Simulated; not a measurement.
# CH5AlBrN: energies of removing a hydrogen

A script is to give energies of removing a hydrogen; the system is CH5AlBrN.

Computed with the Python package of the program. Level of theory: r2SCAN/def2-TZVP.

## Step 1: Starting point

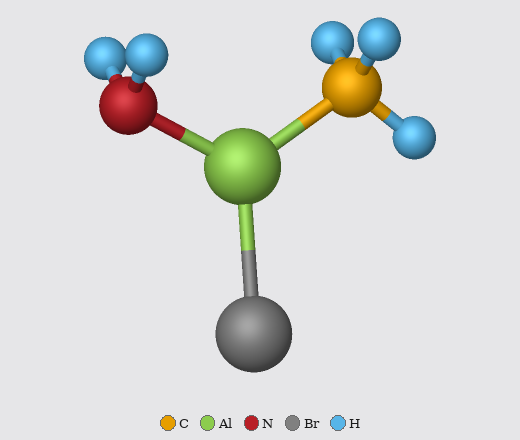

The starting structure, viewed from a chosen angle; carbon amber, aluminium green, nitrogen red, bromine grey, hydrogen blue.

The script holds or builds the structure itself.

## Step 2: The code

File bde.py:

```python
"""X-H bond energies and deprotonation of CH5AlBrN without relaxation."""

import dft as az
from ase import Atoms


def single_point(molecule, charge=0, unpaired=0):
    calc = molecule.calculation().basis(gaussian="def2-TZVP").functional("r2SCAN")
    if charge:
        calc = calc.charge(charge)
    if unpaired:
        calc = calc.spin("collinear", total=unpaired)
    report = calc.run(threads=1).report
    if report["published_state_doubts"]:
        print("  doubts:", report["published_state_doubts"])
    return report["free_energy_ev"]

def without(molecule, index):
    rest = az.Crystal.molecule()
    for i, site in enumerate(molecule.cartesian_sites):
        if i != index:
            rest = rest.atom(site.symbol, site.position_ang)
    return rest

atoms = Atoms(["C", "Al", "N", "Br", "H", "H", "H", "H", "H"], positions=[
    [-0.0144, 1.249, -0.5867],
    [-0.3286, -0.6552, -0.2751],
    [0.3951, -1.4675, 1.2659],
    [-1.4968, -1.9448, -1.8202],
    [-0.5671, 1.5754, -1.5602],
    [-0.4955, 1.8856, 0.2439],
    [1.0488, 1.5138, -0.674],
    [0.0878, -0.9354, 2.098],
    [1.4592, -1.2673, 1.2914],
])
molecule = az.Crystal.molecule_from_ase(atoms)

whole = single_point(molecule, 0)
hydrogen = single_point(az.Crystal.molecule().atom("H", (0, 0, 0)), 0, 1)
print(f"E(molecule) = {whole:.5f} eV, E(H) = {hydrogen:.5f} eV")
for index in [6, 8]:
    radical = single_point(without(molecule, index), 0, 1)
    print(f"H{index}: homolysis {96.485332 * (radical + hydrogen - whole):.1f} kJ/mol")
    anion = single_point(without(molecule, index), -1)
    print(f"H{index}: loss of a proton {96.485332 * (anion - whole):.1f} kJ/mol")
```

## Step 3: What the engine is handed

The engine receives this input (first run):

```yaml
crystal:
  periodic: [false, false, false]
  atoms:
    - { symbol: C, position_ang: [-0.0144, 1.249, -0.5867] }
    - { symbol: Al, position_ang: [-0.3286, -0.6552, -0.2751] }
    - { symbol: "N", position_ang: [0.3951, -1.4675, 1.2659] }
    - { symbol: Br, position_ang: [-1.4968, -1.9448, -1.8202] }
    - { symbol: H, position_ang: [-0.5671, 1.5754, -1.5602] }
    - { symbol: H, position_ang: [-0.4955, 1.8856, 0.2439] }
    - { symbol: H, position_ang: [1.0488, 1.5138, -0.674] }
    - { symbol: H, position_ang: [0.0878, -0.9354, 2.098] }
    - { symbol: H, position_ang: [1.4592, -1.2673, 1.2914] }
basis:
  gaussian:
    orbitals: def2-TZVP
hamiltonian:
  xc: r2scan
```

## Step 4: Running it

Command:

```console
$ python bde.py
```

Log:

```text
E(molecule) = -79253.03029 eV, E(H) = -13.60370 eV
H6: homolysis 465.4 kJ/mol
H6: loss of a proton 1627.2 kJ/mol
H8: homolysis 442.3 kJ/mol
H8: loss of a proton 1603.3 kJ/mol
```

Wall time 86 s (1 thread of Arm Neoverse V2, shared host); peak memory 0.36 GiB.

## Step 5: What changed from run to run

The engine's inputs for some of the other runs:

Run 2, against run 1:

```diff
@@ -4,9 +4 @@
-    - { symbol: C, position_ang: [-0.0144, 1.249, -0.5867] }
-    - { symbol: Al, position_ang: [-0.3286, -0.6552, -0.2751] }
-    - { symbol: "N", position_ang: [0.3951, -1.4675, 1.2659] }
-    - { symbol: Br, position_ang: [-1.4968, -1.9448, -1.8202] }
-    - { symbol: H, position_ang: [-0.5671, 1.5754, -1.5602] }
-    - { symbol: H, position_ang: [-0.4955, 1.8856, 0.2439] }
-    - { symbol: H, position_ang: [1.0488, 1.5138, -0.674] }
-    - { symbol: H, position_ang: [0.0878, -0.9354, 2.098] }
-    - { symbol: H, position_ang: [1.4592, -1.2673, 1.2914] }
+    - { symbol: H, position_ang: [0.0, 0.0, 0.0] }
@@ -17,0 +10,3 @@
+magnetization:
+  spin_polarized: true
+  initial_magnetization: 1.0
```

Run 3, against run 1:

```diff
@@ -10 +9,0 @@
-    - { symbol: H, position_ang: [1.0488, 1.5138, -0.674] }
@@ -17,0 +17,3 @@
+magnetization:
+  spin_polarized: true
+  initial_magnetization: 1.0
```

Run 6, against run 1:

```diff
@@ -12 +11,0 @@
-    - { symbol: H, position_ang: [1.4592, -1.2673, 1.2914] }
@@ -17,0 +17 @@
+total_charge: -1.0
```

## Step 6: What the script built

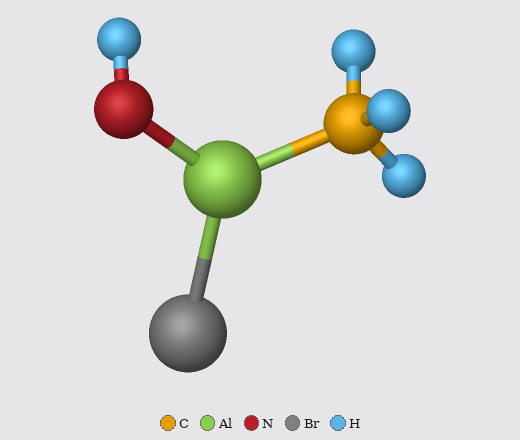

The system of run 6 as the script built it (8 atoms; carbon amber, aluminium green, nitrogen red, bromine grey, hydrogen blue).

Lines on the test bed's own set-up are left out of the output.

## Step 7: What each run gave

One row for each of the 6 runs:

```tsv
run	system	unpaired or total moment	energy (eV)	<S²>	SCF cycles	CPU time (s)
1	CH5AlBrN	not set	-79253.0303	0.00	18	11
2	H	1	-13.6037	0.75	8	0.25
3	CH4AlBrN	1	-79234.6028	0.76	23	23
4	CH4AlBrN, charge -1	not set	-79236.1658	0.00	20	11
5	CH4AlBrN	1	-79234.8425	0.76	33	30
6	CH4AlBrN, charge -1	not set	-79236.4136	0.00	20	11
```

Totals carry meaning only in balanced differences at one level of theory.

## Step 8: Results

| quantity | value |
| --- | --- |
| weakest bond to hydrogen among those tried (homolysis) | H8 (counted from 0), 442.3 kJ/mol |
| easiest loss of a proton among those tried | H8, 1603.3 kJ/mol |
| runs compared | 6 |

In words: Atoms are numbered as in the script, from 0. The fragments aren't relaxed and zero-point energy is left out, so these aren't bond dissociation enthalpies. Losing a bare proton in the gas phase costs far more than homolysis, as charges must be parted. All 6 runs converged (8 to 33 cycles). The geometry is a force-field or estimated start, not a minimum of this method, and the basis set is short of its limit. All parts are taken at fixed geometry, without zero-point energy. The spin-orbit lowering of heavy atoms is left out. Anions want diffuse functions, which this basis lacks.
